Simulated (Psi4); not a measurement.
**C2H2N2S (1,3,4-Thiadiazole) at MP3/def2-SVP**

What is the energy change on altering one bond length of C2H2N2S (1,3,4-Thiadiazole) at MP3/def2-SVP? 

Program for the calculation: Psi4 1.11.

1 further run of the same task is left out (set aside as unsound or not needed).

### Step 1. The system as given

C2H2N2S: 7 atoms, total charge 0, spin state singlet. As SMILES, `c1nncs1`. The coordinates come from a PBE0-D4/def2-TZVP relaxation.

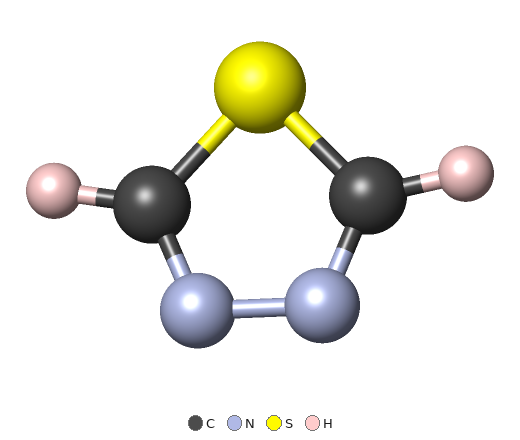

Viewed from a chosen angle; carbon dark grey, nitrogen light blue, sulfur yellow, hydrogen pink.

### Step 2. The energy at MP3/def2-SVP

File input.inp:

```
memory 2200 MB

molecule molecule1 {
  0 1
  C     -0.83501328     1.29829854     1.60226099
  N     -2.36879059    -0.22311996     0.45306184
  N     -1.20449253    -1.61571584    -1.34346299
  C      1.18523623    -1.11803756    -1.51501233
  S      2.22192108     1.14335989     0.55370865
  H     -1.42487240     2.56056000     3.09571154
  H      2.42599260    -2.04534507    -2.84626769
  units bohr
  symmetry c1
}

set {
  basis def2-SVP
  reference rhf
  puream true
  e_convergence 1e-09
  d_convergence 1e-08
  scf_type pk
  num_frozen_docc 9
  mp_type conv
}

e, wfn = energy("mp3", return_wfn=True)
```

Command:

```console
psi4 -n 1 input.inp input.out
```

input.out:

```text
[...]
  Running in c1 symmetry.
[...]
  Nuclear repulsion =  208.478373714105828
[...]
  Multiplicity = 1
[...]
  Nalpha       = 22
  Nbeta        = 22
[...]
    Number of basis functions: 84
[...]
   @RHF iter   1:  -582.90693475117939   -1.19137e-01   4.34494e-03 DIIS/ADIIS
[...]
   @RHF iter  12:  -582.99924327958536   -1.45519e-11   6.73409e-09 DIIS
[...]
    Orbital Energies [Eh]
    ---------------------
    Doubly Occupied:
       1A    -91.984016     2A    -15.608438     3A    -15.607871
       4A    -11.321924     5A    -11.321870     6A     -9.022772
       7A     -6.709919     8A     -6.709022     9A     -6.707180
      10A     -1.372612    11A     -1.112967    12A     -1.091230
      13A     -0.845144    14A     -0.803557    15A     -0.719976
      16A     -0.609025    17A     -0.596322    18A     -0.592646
      19A     -0.473458    20A     -0.433569    21A     -0.418395
      22A     -0.399100
[...]
  @RHF Final Energy:  -582.99924327958536
   => Energetics <=
    Nuclear Repulsion Energy =            208.4783737141058282
    One-Electron Energy =               -1214.0332103476409884
    Two-Electron Energy =                 422.5555933539498028
    Total Energy =                       -582.9992432795853574
[...]
 Multipole Moments:
 ------------------------------------------------------------------------------------
     Multipole            Electronic (a.u.)      Nuclear  (a.u.)        Total (a.u.)
 ------------------------------------------------------------------------------------
 L = 1.  Multiply by 2.5417464519 to convert [e a0] to [Debye]
 Dipole X            :          1.0241343            0.2273919            1.2515262
 Dipole Y            :          0.5269944            0.1170480            0.6440425
 Dipole Z            :          0.2552237            0.0566405            0.3118642
 Magnitude           :                                                    1.4416545
[...]
	SCS-MP2 Total Energy (a.u.)        :  -583.68821345805327
	SOS-MP2 Total Energy (a.u.)        :  -583.67528509797933
[...]
	SOS-PI-MP2 Total Energy (a.u.)     :  -583.72728831477878
[...]
	MP2 Total Energy (a.u.)            :  -583.71407017820093
[...]
	SCS-MP3 Total Energy (a.u.)        :  -583.69136165537043
[...]
	MP3 Total Energy (a.u.)            :  -583.72666296746957
[...]
```

Run time: 8.4 s. Hardware: 1 thread of AMD EPYC 7R43 (Zen 3), shared host; peak memory 0.47 GiB.

### Step 3. The distorted shape

File calc.dat:

```
memory 2.2 GB

molecule geom {
  C
  N 1 1.294901
  N 2 1.351467 1 112.55919
  C 3 1.294908 2 112.55878 1 -0.00096
  S 4 1.712135 3 114.21976 2 0.00285
  H 1 1.080822 2 123.13586 3 -179.99946
  H 4 1.4051 3 123.13515 2 -179.99981
  units angstrom
  symmetry c1
  no_reorient
  no_com
}

set {
  basis           def2-SVP
  puream          true
  e_convergence   1e-09
  d_convergence   1e-08
  scf_type        pk
  num_frozen_docc 9
  mp_type         conv
}

E, wfn = energy("mp3", return_wfn=True)
print_variables()
```

Command:

```console
psi4 -i calc.dat -o calc.out -n 1
```

calc.out:

```text
[...]
  Running in c1 symmetry.
[...]
  Nuclear repulsion =  207.061454626783927
[...]
  Multiplicity = 1
[...]
  Nalpha       = 22
  Nbeta        = 22
[...]
    Number of basis functions: 84
[...]
   @RHF iter   1:  -582.85624189038424   -2.22206e-01   4.49992e-03 ADIIS/DIIS
[...]
   @RHF iter  15:  -582.95397791993298   -3.41061e-13   4.64906e-09 DIIS
[...]
    Orbital Energies [Eh]
    ---------------------
    Doubly Occupied:
       1A    -91.986522     2A    -15.610227     3A    -15.609075
       4A    -11.346200     5A    -11.322791     6A     -9.025010
       7A     -6.712118     8A     -6.711238     9A     -6.709350
      10A     -1.374037    11A     -1.110491    12A     -1.090708
      13A     -0.837499    14A     -0.785371    15A     -0.693579
      16A     -0.610256    17A     -0.594482    18A     -0.554321
      19A     -0.469335    20A     -0.433429    21A     -0.419453
      22A     -0.399886
[...]
  @RHF Final Energy:  -582.95397791993298
   => Energetics <=
    Nuclear Repulsion Energy =            207.0614546267839273
    One-Electron Energy =               -1211.2201091337617527
    Two-Electron Energy =                 421.2046765870449008
    Total Energy =                       -582.9539779199329814
[...]
 Multipole Moments:
 ------------------------------------------------------------------------------------
     Multipole            Electronic (a.u.)      Nuclear  (a.u.)        Total (a.u.)
 ------------------------------------------------------------------------------------
 L = 1.  Multiply by 2.5417464519 to convert [e a0] to [Debye]
 Dipole X            :          0.0000441           -0.0000377            0.0000064
 Dipole Y            :         -0.1659464           -0.3908220           -0.5567684
 Dipole Z            :         -1.1552376           -0.1802827           -1.3355202
 Magnitude           :                                                    1.4469296
[...]
	SCS-MP2 Total Energy (a.u.)        :  -583.64915707137675
	SOS-MP2 Total Energy (a.u.)        :  -583.63638623405984
[...]
	SOS-PI-MP2 Total Energy (a.u.)     :  -583.68887918130042
[...]
	MP2 Total Energy (a.u.)            :  -583.67469874601022
[...]
	SCS-MP3 Total Energy (a.u.)        :  -583.65204879943622
[...]
	MP3 Total Energy (a.u.)            :  -583.68626565824798
[...]
```

It took 9.3 s on 1 thread of AMD EPYC 7R43 (Zen 3), shared host; peak memory 0.47 GiB.

### Step 4. Results

At MP3/def2-SVP, 9 core orbitals frozen:

| quantity | value |
| --- | --- |
| first shape: total energy | -583.72666 Eh |
| first shape: HOMO energy (Hartree–Fock orbitals) | -10.86 eV |
| first shape: LUMO energy (Hartree–Fock orbitals) | 2.68 eV |
| first shape: HOMO–LUMO gap (Hartree–Fock orbitals) | 13.54 eV |
| first shape: correlation energy (9 core orbitals frozen) | -727.4 mEh |
| distorted shape: total energy | -583.68627 Eh |
| distorted shape: HOMO energy (Hartree–Fock orbitals) | -10.88 eV |
| distorted shape: LUMO energy (Hartree–Fock orbitals) | 2.70 eV |
| distorted shape: HOMO–LUMO gap (Hartree–Fock orbitals) | 13.59 eV |
| distorted shape: correlation energy (9 core orbitals frozen) | -732.3 mEh |
| energy change with the C4–H7 bond stretched from 1.081 to 1.405 Å | 1.099 eV |

What this shows: With the C4–H7 bond stretched from 1.081 to 1.405 Å the energy rises by 1.10 eV (25 kcal/mol). The first shape isn't relaxed at this level, so the change isn't measured from a minimum.
